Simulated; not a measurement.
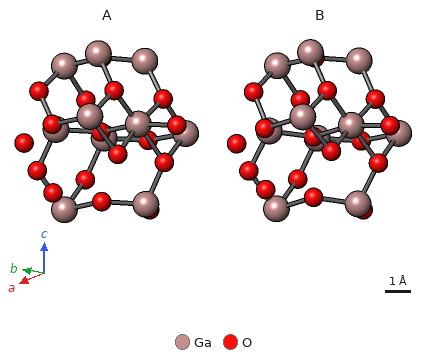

Two geometries of a defect cell of composition Ga₄₇O₇₂ (cell charge +1), drawn at one scale. One is the start of a relaxation, the other its converged end. Style: ball-and-stick. Shown: the atoms within 4.2 Å of the atom that moves most (axes of the cell of the calculation (origin shifted)), from a free direction.

These are results of an electronic-structure code, DFT, PBEsol, PAW, plane waves, not measurements. (plane-wave cutoff 420 eV; k-point mesh 1 × 1 × 1; mesh shifted by (0.25, 0.25, 0.25); collinear spin; atoms relaxed in a fixed cell; force threshold 0.03 eV/Å; at most 80 steps)

Which geometry has the lower energy?

Structure B is the relaxed one. Over 4 geometry steps the energy falls by 1.648 eV per cell of the calculation. Largest force component: 1.7 eV/Å at the start, 0.025 eV/Å at the end. The atom that moves furthest is an O atom (0.20 Å roughly along [1 −1 −3]). By element the largest moves are O 0.20 Å, Ga 0.08 Å. The cell stays as it was. Near-neighbour distances that change, for instance: Ga–O 2.083 → 1.984 Å, Ga–O 1.765 → 1.859 Å, Ga–O 1.889 → 1.969 Å, Ga–O 1.929 → 1.987 Å. Bond angles that change, for instance: Ga–O–Ga 117.6° → 123.4°, O–Ga–O 105.1° → 110.4°, O–Ga–O 106.5° → 102.0°. The run took 11 s on 1 × NVIDIA GB200 with 8 threads of Arm Neoverse-V2, peak memory 2.3 GiB.

Limits of the set-up: the cell is charged, on a uniform background, and energies carry no finite-size correction.
